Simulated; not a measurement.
**Geometry relaxation of BNH4F2**

- system: BNH4F2
- method: RKS PBE0-D4/def2-SVP

The input holds or restrains some coordinates. It belongs to a series of runs on one base structure; here: pulled along the bonds that form and break, towards end B.

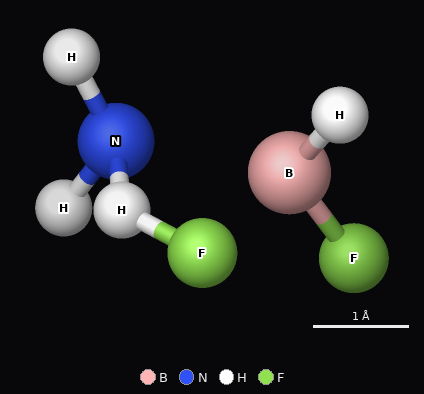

The input geometry (ball-and-stick view, seen at a tilt). Bond lengths as drawn: B–F 1.32 Å, B–H 1.19 Å, F–H 1.11 Å and H–N 1.06 to 1.15 Å.

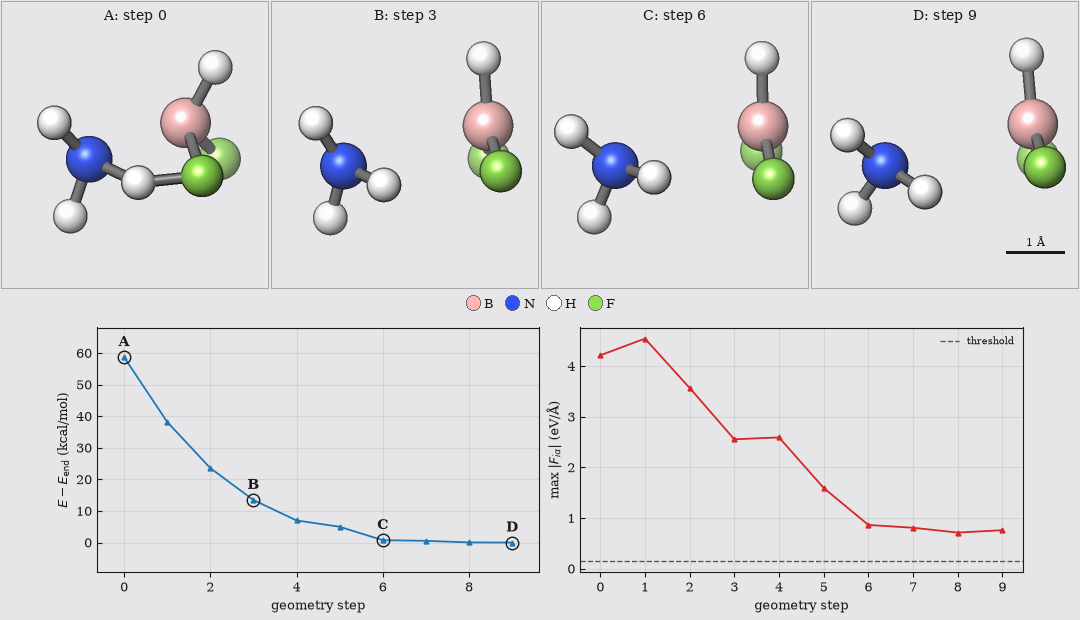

Frames of the restrained relaxation (ball-and-stick view, seen at a tilt) above the curves, on which the letters mark them (the first geometry is step 0 here and step 1 in the log).

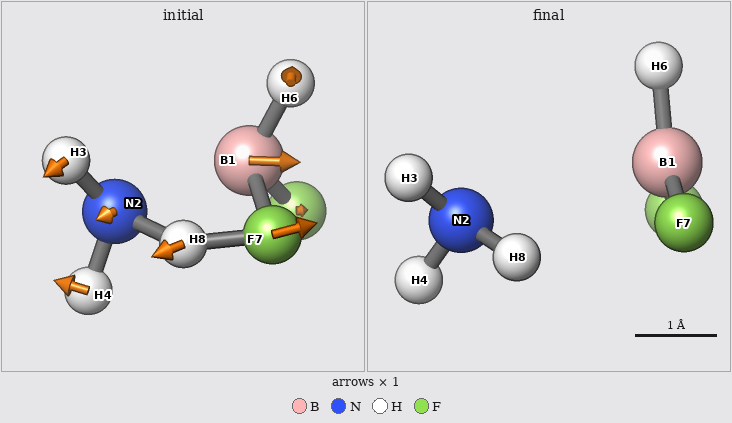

Before (left) and after (right) the restrained relaxation, at one scale (ball-and-stick view, seen at a tilt). The orange arrows give the displacements, at true length. The largest move after the best rigid fit is that of B1, 0.65 Å. By element the largest moves are B 0.65 Å, F 0.59 Å, H 0.47 Å, N 0.31 Å. Among the contacts that change: F7–H8 1.109 → 2.126 Å, B1–F7 1.620 → 1.324 Å, N2–H8 1.148 → 1.037 Å, N2–H3 1.060 → 1.016 Å. Among the angles that change: H6–B1–F7 92.8° → 120.8°, H4–N2–H8 91.6° → 107.4°, H3–N2–H4 120.0° → 107.8°. The energy falls by 58.7 kcal/mol in 9 geometry steps. Largest force component: 4.2 eV/Å at the start, 0.76 eV/Å at the end. (Atoms are counted from 1 in the order of the input.)

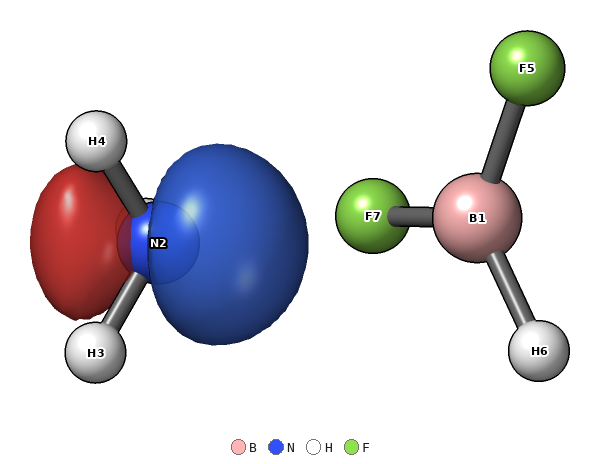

One frontier orbital at ±0.3 Å⁻³ᐟ² (red and blue are the two phases), seen at a tilt. The HOMO, at −7.86 eV.

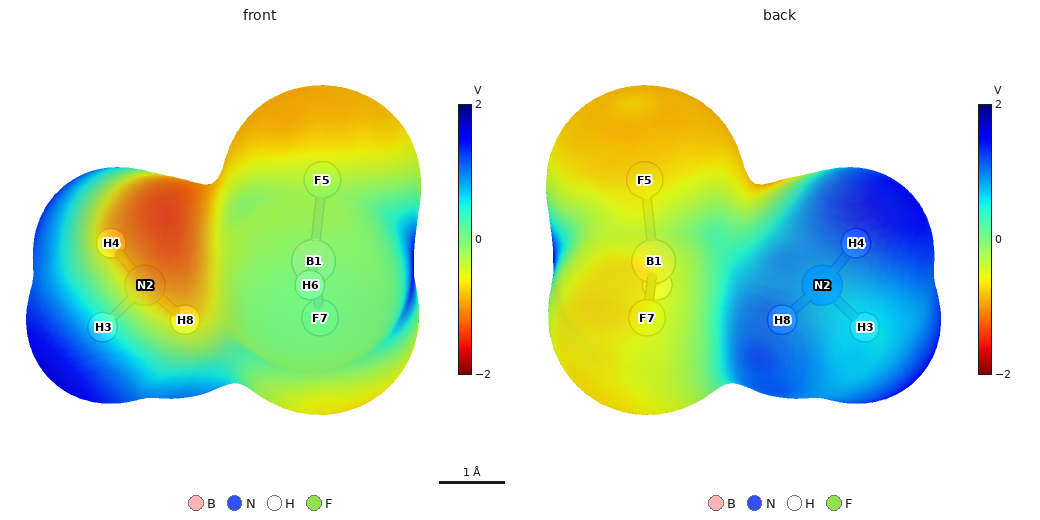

The molecular electrostatic potential painted on the density surface at 0.002 e/bohr³, seen at a tilt and from behind; red is negative and blue positive. A positive charge is drawn to the negative regions and a negative charge to the positive ones.

The input and output of the run follow.

The input
```yaml
crystal:
  periodic: [false, false, false]
  atoms:
    - { symbol: B, position_ang: [0.0, 0.0, 0.0] }
    - { symbol: "N", position_ang: [0.0, 0.0, 1.9] }
    - { symbol: H, position_ang: [-0.877, -0.2713, 2.43] }
    - { symbol: H, position_ang: [0.877, 0.2713, 2.43] }
    - { symbol: F, position_ang: [1.1431, 0.0, -0.66] }
    - { symbol: H, position_ang: [-1.0305, 0.0, -0.595] }
    - { symbol: F, position_ang: [-0.2026, 1.5239, 0.5108] }
    - { symbol: H, position_ang: [-0.1429, 1.0745, 1.5229] }
basis:
  gaussian: { orbitals: def2-SVP }
hamiltonian:
  xc: pbe0
  dispersion: d4
relax:
  f_tol: 0.15
  max_steps: 25
  restrain:
    - { distance: [0, 6], at: 1.32, k: 30.0 }
    - { distance: [7, 1], at: 1.06, k: 30.0 }
    - { distance: [0, 1], at: 2.75, k: 30.0 }
    - { distance: [7, 6], at: 2.12, k: 30.0 }
output:
  orbitals: {}
```

Run as:
```bash
dft run input.yaml --threads 1 --pin off --max-ram 2048MiB --backend cpu --events-out ev --progress --plain --runs-dir out
```

The program's output
```
The last accepted step is kept in [file] (removed where the run ends without a failure and the disk answers)
Engine: dft, aarch64-unknown-linux-gnu
Functional definition: PBE0
  parameter a = 0.25
  parameter kappa = 0.804
  parameter beta = 0.06672455060314922
  exchange = (1 - a)*pbe_x(kappa = kappa, mu = beta*pi^2/3) + a*exact_x
  correlation = pbe_c(beta = beta)
833 factors; integrals over basis functions are off by at most 4.0e-4 eV
mean field evaluation 1: about -7647.3888 eV, gradient 5.0e1 eV
mean field evaluation 2: about -7643.7074 eV, gradient 6.5e1 eV
mean field evaluation 4: about -7651.9202 eV, gradient 2.6e0 eV
mean field evaluation 8: about -7651.9759 eV, gradient 1.1e-1 eV
mean field -7651.97593881 eV, -281.2049290557 hartree, gradient 2.5e-5 eV, S^2 0.000000; 0 other end points of the search recorded, 0 dependent functions left out
the calculation of the forces begins
reference -7651.97596097 eV, -281.2049298700 hartree; 17, 17 occupied and 59, 59 virtual orbitals, 833 factors
relax step   1: F+E_penalty+E_count = -7652.04995942 eV  Δ(F+E_penalty+E_count) = +0.000e0 eV  max|allowed force component| = 4.214e0 eV/Å  E_restraint = 27.63431753 eV  max|allowed force component, restraints' pulls added| = 3.473e1 eV/Å  Δτ_max = 0.0000 Å  (25 SCF iters, accepted)
  distance B 0 - F 6 = 1.6199 Å
  distance H 7 - N 1 = 1.1477 Å
  distance B 0 - N 1 = 1.9000 Å
  distance H 7 - F 6 = 1.1090 Å
these checks for a lower state are left out or cut short: starts, cluster_reference, orbital_swaps, neighbouring_geometries, increment
833 factors; integrals over basis functions are off by at most 5.5e-4 eV
mean field evaluation 16: about -7651.3779 eV, gradient 2.0e1 eV
mean field -7652.86571242 eV, -281.2376276328 hartree, gradient 1.3e-5 eV, S^2 0.000000; 0 other end points of the search recorded, 0 dependent functions left out
[... from here on the field's lines of each further geometry are left out, up to the last ...]
relax step   2: F+E_penalty+E_count = -7652.93938783 eV  Δ(F+E_penalty+E_count) = -8.894e-1 eV  max|allowed force component| = 4.543e0 eV/Å  E_restraint = 11.99971732 eV  max|allowed force component, restraints' pulls added| = 2.212e1 eV/Å  Δτ_max = 0.1948 Å  (34 SCF iters, accepted)
relax step   3: F+E_penalty+E_count = -7653.57318288 eV  Δ(F+E_penalty+E_count) = -6.338e-1 eV  max|allowed force component| = 3.569e0 eV/Å  E_restraint = 2.83543188 eV  max|allowed force component, restraints' pulls added| = 9.892e0 eV/Å  Δτ_max = 0.1998 Å  (33 SCF iters, accepted)
relax step   4: F+E_penalty+E_count = -7654.01149499 eV  Δ(F+E_penalty+E_count) = -4.383e-1 eV  max|allowed force component| = 2.555e0 eV/Å  E_restraint = 0.15800600 eV  max|allowed force component, restraints' pulls added| = 2.264e0 eV/Å  Δτ_max = 0.1949 Å  (28 SCF iters, accepted)
relax step   5: F+E_penalty+E_count = -7654.29213467 eV  Δ(F+E_penalty+E_count) = -2.806e-1 eV  max|allowed force component| = 2.593e0 eV/Å  E_restraint = 0.04855906 eV  max|allowed force component, restraints' pulls added| = 1.391e0 eV/Å  Δτ_max = 0.1999 Å  (27 SCF iters, accepted)
relax step   6: F+E_penalty+E_count = -7654.37868774 eV  Δ(F+E_penalty+E_count) = -8.655e-2 eV  max|allowed force component| = 1.595e0 eV/Å  E_restraint = 0.04398867 eV  max|allowed force component, restraints' pulls added| = 1.622e0 eV/Å  Δτ_max = 0.1902 Å  (27 SCF iters, accepted)
relax step   7: F+E_penalty+E_count = -7654.56313449 eV  Δ(F+E_penalty+E_count) = -1.844e-1 eV  max|allowed force component| = 8.637e-1 eV/Å  E_restraint = 0.01143787 eV  max|allowed force component, restraints' pulls added| = 2.914e-1 eV/Å  Δτ_max = 0.1994 Å  (27 SCF iters, accepted)
relax step   8: F+E_penalty+E_count = -7654.57199229 eV  Δ(F+E_penalty+E_count) = -8.858e-3 eV  max|allowed force component| = 8.086e-1 eV/Å  E_restraint = 0.01262597 eV  max|allowed force component, restraints' pulls added| = 4.543e-1 eV/Å  Δτ_max = 0.1997 Å  (26 SCF iters, accepted)
relax step   9: F+E_penalty+E_count = -7654.59375849 eV  Δ(F+E_penalty+E_count) = -2.177e-2 eV  max|allowed force component| = 7.132e-1 eV/Å  E_restraint = 0.01142672 eV  max|allowed force component, restraints' pulls added| = 2.325e-1 eV/Å  Δτ_max = 0.1997 Å  (27 SCF iters, accepted)
the calculation of the forces begins
reference -7654.52636219 eV, -281.2986553861 hartree; 17, 17 occupied and 59, 59 virtual orbitals, 833 factors
relax step  10: F+E_penalty+E_count = -7654.59575154 eV  Δ(F+E_penalty+E_count) = -1.993e-3 eV  max|allowed force component| = 7.601e-1 eV/Å  E_restraint = 0.01116614 eV  max|allowed force component, restraints' pulls added| = 1.458e-1 eV/Å  Δτ_max = 0.0649 Å  (29 SCF iters, accepted)
  distance B 0 - F 6 = 1.3238 Å
  distance H 7 - N 1 = 1.0368 Å
  distance B 0 - N 1 = 2.7377 Å
  distance H 7 - F 6 = 2.1261 Å
833 factors; integrals over basis functions are off by at most 4.7e-4 eV
mean field evaluation 96: about -7654.5263 eV, gradient 1.5e-5 eV
mean field -7654.52633842 eV, -281.2986545127 hartree, gradient 7.4e-6 eV, S^2 0.000000; 1 other end points of the search recorded, 0 dependent functions left out
the calculation of the forces begins
reference -7654.52636219 eV, -281.2986553861 hartree; 17, 17 occupied and 59, 59 virtual orbitals, 833 factors
Total energy: -7654.59577531 eV, -281.3012062712 hartree
Atom 0 at    -0.052282     0.408259    -0.512625 Å, force    -0.112026    -0.191825     0.277002 eV/Å
Atom 1 at    -0.030328     0.040222     2.200107 Å, force     0.043547     0.742696    -0.624019 eV/Å
Atom 2 at    -0.817563    -0.208383     2.792044 Å, force    -0.055602     0.016341     0.049120 eV/Å
Atom 3 at     0.820609    -0.084708     2.744100 Å, force    -0.008812    -0.006281     0.007298 eV/Å
Atom 4 at     1.173000     0.035260    -0.801201 Å, force     0.145808    -0.031425    -0.011466 eV/Å
Atom 5 at    -0.994337    -0.283378    -0.790093 Å, force    -0.013115     0.001449     0.020603 eV/Å
Atom 6 at    -0.224729     1.642428    -0.065897 Å, force    -0.028105     0.229115    -0.160777 eV/Å
Atom 7 at    -0.107269     1.048700     1.972265 Å, force     0.028306    -0.760070     0.442239 eV/Å
Dipole moment:    -0.127038     0.032236     0.437897 e Å
```

Trajectory as extended XYZ (Å, eV, eV/Å), 10 frames, from step=1 to step=10
```
8
Properties=species:S:1:pos:R:3:forces:R:3 step=1 energy=-7652.04996
B     0.0000    0.0000    0.0000   -0.2237   3.5219   2.2656
N     0.0000    0.0000    1.9000    0.1920  -1.1108   0.5571
H    -0.8770   -0.2713    2.4300    1.9288   0.0112  -0.4222
H     0.8770    0.2713    2.4300   -1.2497  -1.6722  -0.2908
F     1.1431    0.0000   -0.6600    0.3660  -0.9757   0.5395
H    -1.0305    0.0000   -0.5950   -0.5554  -1.6877   0.0545
F    -0.2026    1.5239    0.5108    0.0915   3.1404  -4.2139
H    -0.1429    1.0745    1.5229   -0.5496  -1.2272   1.5102
8
Properties=species:S:1:pos:R:3:forces:R:3 step=2 energy=-7652.93939
B    -0.0155    0.1166   -0.1370    0.2929   4.5434   1.6064
N     0.0015   -0.0062    2.0605   -0.0332   2.6472  -3.6678
H    -0.8754   -0.2839    2.4733    0.4377  -0.3375   1.1550
H     0.8876    0.2486    2.4746    0.0831  -1.3260   1.3523
F     1.1708   -0.0151   -0.6814    0.1127  -0.9489   0.3543
H    -1.0587   -0.0300   -0.6258   -0.9567  -1.8484  -0.3124
F    -0.1960    1.5587    0.3192    0.5639  -0.6462  -1.5771
H    -0.1472    1.0097    1.6553   -0.5003  -2.0836   1.0893
8
Properties=species:S:1:pos:R:3:forces:R:3 step=3 energy=-7653.57318
B    -0.0235    0.2516   -0.2841   -0.0140   3.1155   0.8691
N     0.0034    0.0044    2.1647   -0.0583   1.6202  -3.5691
H    -0.8765   -0.2926    2.5046   -0.1976  -0.8607   1.7564
H     0.9009    0.2294    2.5109    1.0082  -1.3242   2.0488
F     1.1842   -0.0333   -0.6850    0.2642  -0.8509  -0.0097
H    -1.0814   -0.0660   -0.6369   -0.7432  -1.7933  -0.3976
F    -0.1787    1.5590    0.1338    0.5422  -0.1330  -0.4280
H    -0.1612    0.9459    1.8307   -0.8015   0.2263  -0.2699
8
Properties=species:S:1:pos:R:3:forces:R:3 step=4 energy=-7654.01149
B    -0.0338    0.3727   -0.4364    0.1806  -0.4800   0.5985
N     0.0009    0.0156    2.2192   -0.0657   2.0726  -2.5551
H    -0.8737   -0.3394    2.5614    0.5483  -0.7138   1.3477
H     0.9330    0.1702    2.5733   -0.1605  -1.3372   1.3385
F     1.1959   -0.0637   -0.6846   -0.7388  -0.1181  -0.1761
H    -1.1049   -0.1385   -0.6407    0.4028  -0.6633  -0.3576
F    -0.1443    1.6032   -0.0066    0.2130   1.3614  -0.0385
H    -0.2060    0.9783    1.9531   -0.3797  -0.1215  -0.1574
8
Properties=species:S:1:pos:R:3:forces:R:3 step=5 energy=-7654.29213
B    -0.0100    0.4130   -0.4278    0.2538  -0.2457  -0.0582
N    -0.0361   -0.0084    2.2447   -0.3169   1.6374  -2.5929
H    -0.8243   -0.3749    2.7518    0.5179  -0.2435   0.8948
H     0.8999    0.1773    2.5717   -0.1131  -0.6827   1.1005
F     1.1798   -0.0697   -0.7590   -0.5485  -0.0569   0.1253
H    -1.0692   -0.1213   -0.5876    0.1361  -0.4677  -0.1296
F    -0.0550    1.6859   -0.0903    0.1638   0.6233   0.1586
H    -0.3179    0.8964    1.8352   -0.0930  -0.5642   0.5016
8
Properties=species:S:1:pos:R:3:forces:R:3 step=6 energy=-7654.37869
B    -0.0067    0.4607   -0.4949    0.6331   0.0395   0.8703
N    -0.0545    0.0019    2.2285   -1.5950   0.8345  -1.1849
H    -0.7217   -0.4710    2.8800    1.1682   0.8315  -0.5893
H     0.8723    0.2253    2.5677   -0.1168  -0.1587   0.5455
F     1.1444   -0.1391   -0.7503   -0.4225   0.2110  -0.1784
H    -1.0602   -0.1016   -0.5886   -0.0424   0.0636  -0.2875
F     0.0613    1.7422   -0.1111   -0.1356  -0.4784  -0.3728
H    -0.4678    0.8800    1.8075    0.5110  -1.3431   1.1972
8
Properties=species:S:1:pos:R:3:forces:R:3 step=7 energy=-7654.56313
B    -0.0300    0.4150   -0.5103    0.1073  -0.0746   0.5411
N    -0.0225    0.0524    2.2035   -0.5139   0.6479  -0.6999
H    -0.6919   -0.4397    2.7984    0.2405   0.2337  -0.0300
H     0.8571    0.1902    2.6956   -0.1014  -0.0612   0.0871
F     1.1279   -0.1395   -0.7856    0.0441  -0.0518  -0.1395
H    -1.0697   -0.1232   -0.7866    0.0218   0.0282  -0.0090
F    -0.0073    1.6530   -0.0324   -0.0863   0.1416  -0.3119
H    -0.3965    0.9902    1.9561    0.2879  -0.8637   0.5620
8
Properties=species:S:1:pos:R:3:forces:R:3 step=8 energy=-7654.57199
B     0.0123    0.4109   -0.5072   -0.4669  -0.2773   0.1717
N    -0.0997    0.0319    2.1990    0.0839   0.7589  -0.4448
H    -0.7682   -0.3016    2.8935    0.1007   0.0493  -0.0844
H     0.8303    0.0315    2.6250   -0.2354  -0.0131   0.0098
F     1.1800   -0.0178   -0.9352    0.0392   0.0201   0.1203
H    -1.0003   -0.2255   -0.6742    0.1928   0.0230  -0.0481
F    -0.0644    1.6473   -0.0414    0.1554   0.2476  -0.1592
H    -0.3228    1.0217    1.9792    0.1303  -0.8086   0.4347
8
Properties=species:S:1:pos:R:3:forces:R:3 step=9 energy=-7654.59376
B    -0.0467    0.4113   -0.5112   -0.0563  -0.1752   0.2543
N    -0.0171    0.0351    2.2009    0.1537   0.7004  -0.5007
H    -0.8238   -0.2449    2.7530   -0.0226   0.0370   0.0289
H     0.8106   -0.0451    2.7945   -0.1496  -0.0143  -0.0987
F     1.1626    0.0290   -0.8520    0.1146  -0.0389  -0.0042
H    -1.0043   -0.2764   -0.7376   -0.0221  -0.0049   0.0127
F    -0.1898    1.6520   -0.0710   -0.0370   0.2092  -0.1371
H    -0.1244    1.0373    1.9620    0.0193  -0.7132   0.4447
8
Properties=species:S:1:pos:R:3:forces:R:3 step=10 energy=-7654.59575
B    -0.0523    0.4083   -0.5126   -0.1120  -0.1918   0.2770
N    -0.0303    0.0402    2.2001    0.0435   0.7427  -0.6240
H    -0.8176   -0.2084    2.7920   -0.0556   0.0163   0.0491
H     0.8206   -0.0847    2.7441   -0.0088  -0.0063   0.0073
F     1.1730    0.0353   -0.8012    0.1458  -0.0314  -0.0115
H    -0.9943   -0.2834   -0.7901   -0.0131   0.0014   0.0206
F    -0.2247    1.6424   -0.0659   -0.0281   0.2291  -0.1608
H    -0.1073    1.0487    1.9723    0.0283  -0.7601   0.4422
```

Results in brief

```csv
quantity,value
outcome,converged under the restraints of the input
total energy,−7654.5958 eV
mean-field energy,−7654.5264 eV
"largest force (length of the vector) at the end, held atoms and coordinates included",0.971 eV/Å
hardware,"1 thread of Arm Neoverse V2, 24 GiB of memory available, shared host"
wall time,26 s
peak memory,0.14 GiB
```
